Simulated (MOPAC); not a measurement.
# C3H4FN (SMILES FC1=CCN1) at MNDOD

Aim: the adiabatic ionisation energy of C3H4FN at MNDOD, from 2 runs. 

Program for the calculation: MOPAC 23.2.5.

6 further runs of the same task are left out: 6 set aside as unsound or not needed.

## (1) The system as given

C3H4FN has 9 atoms, charge 0, and is taken as a singlet. SMILES: `FC1=CCN1`. All atoms were displaced at random from a relaxed shape. The run starts from this shape.

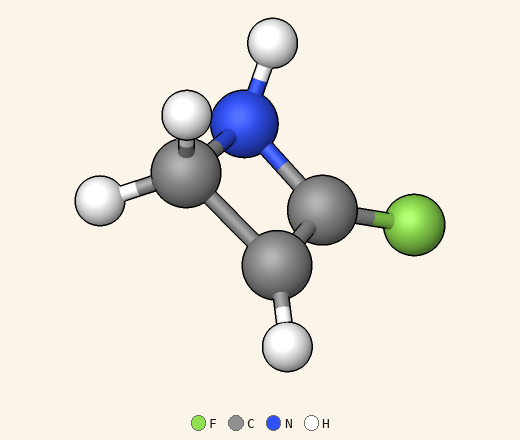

The structure, seen from a chosen angle (fluorine green, carbon grey, nitrogen blue, hydrogen white).

## (2) A structure relaxation at MNDOD

The input, mol.mop:

```
PRECISE MULLIK CHARGE=0 DISP CYCLES=300 GNORM=0.01 MNDOD THREADS=1 AUX(PRECISION=6)
C3H4FN, MNDOD

F      1.080009 1     1.349287 1     1.570854 1
C      0.515156 1     0.600722 1     0.636376 1
C      0.971645 1    -0.224737 1    -0.296664 1
C     -0.493583 1    -0.458451 1    -0.646685 1
N     -0.846276 1     0.557957 1     0.404210 1
H      1.923570 1    -0.469693 1    -0.753783 1
H     -0.872928 1    -1.463259 1    -0.420430 1
H     -0.806244 1    -0.123467 1    -1.635816 1
H     -1.428335 1     0.205709 1     1.151341 1
```

Command:

```
$ mopac mol.mop
```

mol.out:

```text
MOPAC v23.2.5
MNDOD CALCULATION RESULTS
[...]
 *  GNORM      - EXIT WHEN GRADIENT NORM DROPS BELOW 0.010
[...]
           Empirical Formula: C3 H4 N F  =     9 atoms
      MOLECULAR POINT GROUP   :   C1
[...]
 CYCLE:     1 TIME:   0.004 TIME LEFT:  2.00D  GRAD.:   195.851 HEAT:  2.558385
[...]
 CYCLE:    31 TIME:   0.000 TIME LEFT:  2.00D  GRAD.:     0.009 HEAT: -4.658107
[...]
     SCF FIELD WAS ACHIEVED
[...]
                              SUM =         -4.65811 KCAL/MOL = FINAL HEAT OF FORMATION
          TOTAL ENERGY            =      -1125.56636 EV
          ELECTRONIC ENERGY       =      -3238.24079 EV
          CORE-CORE REPULSION     =       2112.67443 EV
          COSMO AREA              =        102.78 SQUARE ANGSTROMS
          COSMO VOLUME            =         86.73 CUBIC ANGSTROMS
          GRADIENT NORM           =          0.00877          =       0.00292 PER ATOM
          IONIZATION POTENTIAL    =          9.663968 EV
          HOMO LUMO ENERGIES (EV) =         -9.664  0.293
          NO. OF FILLED LEVELS    =         14
          MOLECULAR WEIGHT        =         73.0697         POINT GROUP:  C1
[...]
                             CARTESIAN COORDINATES
   1    F        1.086259436     1.372485486     1.607581306
   2    C        0.566489790     0.625773561     0.678674431
   3    C        0.959264521    -0.213234872    -0.324930916
   4    C       -0.505052587    -0.475953647    -0.663469795
   5    N       -0.857152029     0.553082099     0.388408948
   6    H        1.879762056    -0.535883321    -0.767335583
   7    H       -0.874858573    -1.499573659    -0.455032948
   8    H       -0.844694616    -0.171259016    -1.672025804
   9    H       -1.425614500     0.207694663     1.144659669
           Empirical Formula: C3 H4 N F  =     9 atoms
      MOLECULAR POINT GROUP   :   C1
[...]
              NET ATOMIC CHARGES AND DIPOLE CONTRIBUTIONS
  ATOM NO.   TYPE          CHARGE      No. of ELECS.   s-Pop       p-Pop
    1          F          -0.136800        7.1368     1.86772     5.26908
    2          C           0.182790        3.8172     1.18962     2.62759
    3          C          -0.195227        4.1952     1.24167     2.95356
    4          C           0.107408        3.8926     1.22852     2.66407
    5          N          -0.264383        5.2644     1.66435     3.60003
    6          H           0.112594        0.8874     0.88741
    7          H           0.023192        0.9768     0.97681
    8          H           0.045238        0.9548     0.95476
    9          H           0.125189        0.8748     0.87481
 DIPOLE           X         Y         Z       TOTAL
 POINT-CHG.    -0.410    -1.469    -1.132     1.900
 HYBRID         0.189    -0.666     0.555     0.887
 SUM           -0.221    -2.135    -0.577     2.223
[...]
 * JOB ENDED NORMALLY *
[...]
```

It took 0.1 s on 1 thread of Arm Neoverse N1, shared host.

Step by step:

| step | energy from the first frame kept (eV) | largest force (eV/Å) |
| --- | --- | --- |
| 0 | 0.0000 | 6.9210 |
| 2 | -0.2287 | 2.1642 |
| 4 | -0.2535 | 2.0710 |
| 6 | -0.3042 | 0.3995 |
| 8 | -0.3068 | 0.4903 |
| 10 | -0.3090 | 0.5014 |
| 12 | -0.3117 | 0.2008 |
| 14 | -0.3125 | 0.0669 |
| 16 | -0.3128 | 0.0173 |
| 18 | -0.3129 | 0.0085 |
| 20 | -0.3129 | 0.0077 |
| 22 | -0.3129 | 0.0059 |
| 24 | -0.3129 | 0.0034 |
| 26 | -0.3129 | 0.0037 |
| 28 | -0.3129 | 0.0005 |
| 30 | -0.3129 | 0.0002 |

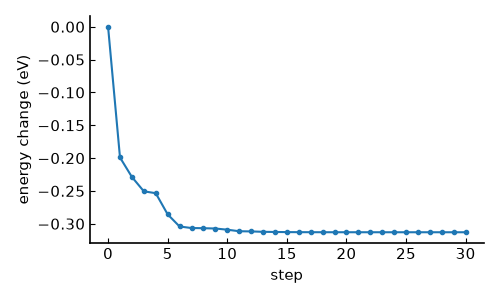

Energy along the run.

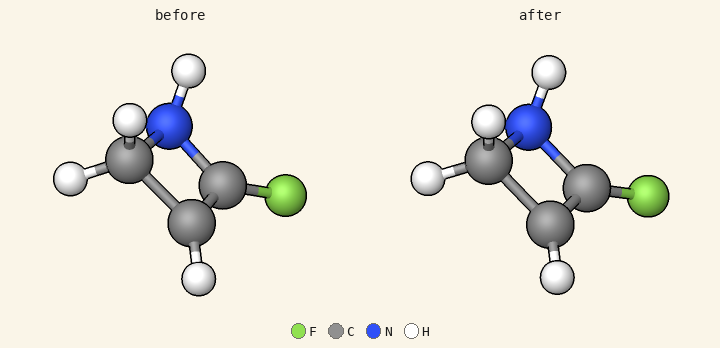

Before and after, at one scale.

After the run. Bond lengths: F1–C2 1.300 Å, C2–C3 1.366 Å, C3–C4 1.526 Å, C2–N5 1.455 Å, C4–N5 1.513 Å, C3–H6 1.071 Å, C4–H7 1.108 Å, C4–H8 1.107 Å, N5–H9 1.007 Å. Some angles: F1–C2–C3 139.7°, F1–C2–N5 124.2°, C3–C2–N5 96.0°, C2–C3–C4 89.6°, C3–C4–N5 87.2°, C2–N5–C4 86.8°, C2–C3–H6 137.4°, C4–C3–H6 132.9°, C3–C4–H7 116.0°, C3–C4–H8 116.7°.

## (3) The doublet cation: a geometry optimisation at MNDOD

The input, c3h4fn.mop:

```
MNDOD GNORM=0.05 CYCLES=300 CHARGE=1 DISP UHF AUX(PRECISION=9) THREADS=1
job C3H4FN

F 1.086259 1 1.372485 1 1.607581 1
C 0.566490 1 0.625774 1 0.678674 1
C 0.959265 1 -0.213235 1 -0.324931 1
C -0.505053 1 -0.475954 1 -0.663470 1
N -0.857152 1 0.553082 1 0.388409 1
H 1.879762 1 -0.535883 1 -0.767336 1
H -0.874859 1 -1.499574 1 -0.455033 1
H -0.844695 1 -0.171259 1 -1.672026 1
H -1.425614 1 0.207695 1 1.144660 1
```

Command:

```
$ mopac c3h4fn.mop
```

c3h4fn.out:

```text
MOPAC v23.2.5
MNDOD CALCULATION RESULTS
[...]
 *  GNORM      - EXIT WHEN GRADIENT NORM DROPS BELOW 0.050
[...]
           Empirical Formula: C3 H4 N F  =     9 atoms
      MOLECULAR POINT GROUP   :   C1
[...]
 CYCLE:     1 TIME:   0.004 TIME LEFT:  2.00D  GRAD.:   210.504 HEAT:  208.8790
[...]
 CYCLE:    28 TIME:   0.000 TIME LEFT:  2.00D  GRAD.:     0.048 HEAT:  187.7248
[...]
     SCF FIELD WAS ACHIEVED
[...]
                              SUM =        187.72478 KCAL/MOL = FINAL HEAT OF FORMATION
          TOTAL ENERGY            =      -1117.22401 EV
          ELECTRONIC ENERGY       =      -3226.29633 EV
          CORE-CORE REPULSION     =       2109.07232 EV
          COSMO AREA              =        102.76 SQUARE ANGSTROMS
          COSMO VOLUME            =         86.30 CUBIC ANGSTROMS
          GRADIENT NORM           =          0.04822          =       0.01607 PER ATOM
          IONIZATION POTENTIAL    =         16.539270 EV
          ALPHA SOMO LUMO (EV)    =        -16.539 -6.485
          BETA  SOMO LUMO (EV)    =        -17.817 -7.391
          NO. OF ALPHA ELECTRONS  =         14
          NO. OF BETA  ELECTRONS  =         13
          MOLECULAR WEIGHT        =         73.0697         POINT GROUP:  Cs
[...]
                             CARTESIAN COORDINATES
   1    F        1.067436627     1.387247760     1.622375081
   2    C        0.544013215     0.646685224     0.717387437
   3    C        0.968642729    -0.216148402    -0.404143192
   4    C       -0.503849186    -0.510393188    -0.681247535
   5    N       -0.768055264     0.407031871     0.498989097
   6    H        1.913188349    -0.503180284    -0.829264722
   7    H       -0.849100158    -1.549634051    -0.505549154
   8    H       -0.922817839    -0.121969652    -1.631876514
   9    H       -1.616033661     0.712879835     0.941673091
           Empirical Formula: C3 H4 N F  =     9 atoms
      MOLECULAR POINT GROUP   :   Cs
[...]
              NET ATOMIC CHARGES AND DIPOLE CONTRIBUTIONS
  ATOM NO.   TYPE          CHARGE      No. of ELECS.   s-Pop       p-Pop
    1          F          -0.043096        7.0431     1.86683     5.17626
    2          C           0.446676        3.5533     1.20546     2.34786
    3          C          -0.017852        4.0179     1.29380     2.72405
    4          C           0.170915        3.8291     1.24314     2.58594
    5          N          -0.240162        5.2402     1.51792     3.72224
    6          H           0.185204        0.8148     0.81480
    7          H           0.107230        0.8928     0.89277
    8          H           0.107265        0.8927     0.89273
    9          H           0.283819        0.7162     0.71618
 DIPOLE           X         Y         Z       TOTAL
 POINT-CHG.    -1.403    -2.054    -2.513     3.535
 HYBRID        -0.393     0.421     0.559     0.803
 SUM           -1.796    -1.633    -1.954     3.116
[...]
                    (S**2)  =    0.791548
[...]
 * JOB ENDED NORMALLY *
[...]
```

It took 0.12 s on 1 thread of Arm Neoverse N1, shared host.

Step by step:

| step | energy from the first frame kept (eV) | largest force (eV/Å) |
| --- | --- | --- |
| 0 | 0.0000 | 6.8292 |
| 2 | -0.3041 | 5.2159 |
| 4 | -0.5728 | 1.8713 |
| 6 | -0.7085 | 1.2022 |
| 8 | -0.8149 | 1.9558 |
| 10 | -0.8808 | 0.4234 |
| 12 | -0.8953 | 0.6883 |
| 14 | -0.9075 | 0.0849 |
| 16 | -0.9110 | 0.0909 |
| 18 | -0.9154 | 0.0938 |
| 20 | -0.9170 | 0.0442 |
| 22 | -0.9173 | 0.0104 |
| 24 | -0.9173 | 0.0052 |
| 26 | -0.9173 | 0.0015 |
| 27 | -0.9173 | 0.0010 |

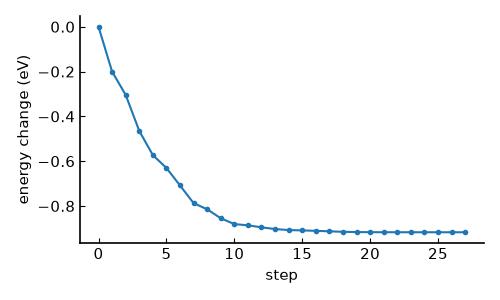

Energy along the run.

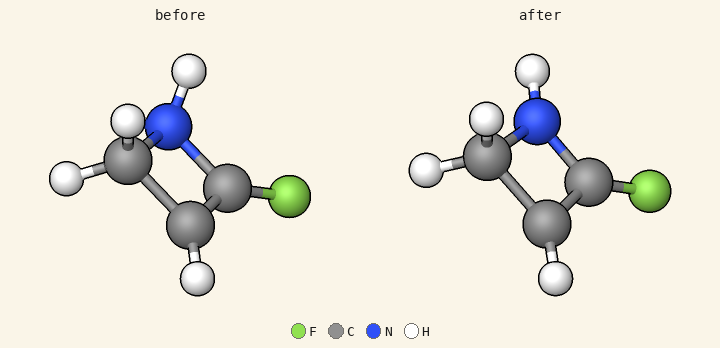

Before and after, at one scale.

After the run. Bond lengths: F1–C2 1.281 Å, C2–C3 1.477 Å, C3–C4 1.527 Å, C2–N5 1.352 Å, C4–N5 1.518 Å, C3–H6 1.075 Å, C4–H7 1.109 Å, C4–H8 1.109 Å, N5–H9 1.004 Å. Some angles: F1–C2–C3 139.1°, F1–C2–N5 127.8°, C3–C2–N5 93.0°, C2–C3–C4 88.5°, C3–C4–N5 84.9°, C2–N5–C4 93.7°, C2–C3–H6 135.1°, C4–C3–H6 136.4°, C3–C4–H7 116.9°, C3–C4–H8 116.9°.

## (4) Outcome

Level: MNDOD.

```
                                                               quantity           value
                                  run 1, MNDOD: total energy at the end    -41.36380 Eh
                                            run 1, MNDOD: dipole moment          2.22 D
                                              run 1, MNDOD: HOMO energy        -9.66 eV
                                              run 1, MNDOD: LUMO energy         0.29 eV
                                            run 1, MNDOD: HOMO–LUMO gap         9.96 eV
                                        run 1, MNDOD: heat of formation   -4.7 kcal/mol
                                doublet cation: total energy at the end    -41.05723 Eh
                             doublet cation: HOMO energy (over α and β)       -16.54 eV
                             doublet cation: LUMO energy (over α and β)        -7.39 eV
                                      doublet cation: heat of formation  187.7 kcal/mol
                                                   doublet cation: ⟨S²⟩           0.792
adiabatic ionisation energy (to the doublet cation, no zero-point term)        8.343 eV
```

In words: The adiabatic ionisation energy (to the doublet cation, no zero-point term) is 8.34 eV (805 kJ/mol). The optimisation (run 1, MNDOD) took 30 steps and changed the energy by -0.313 eV. The optimisation (doublet cation) took 27 steps and changed the energy by -0.917 eV.
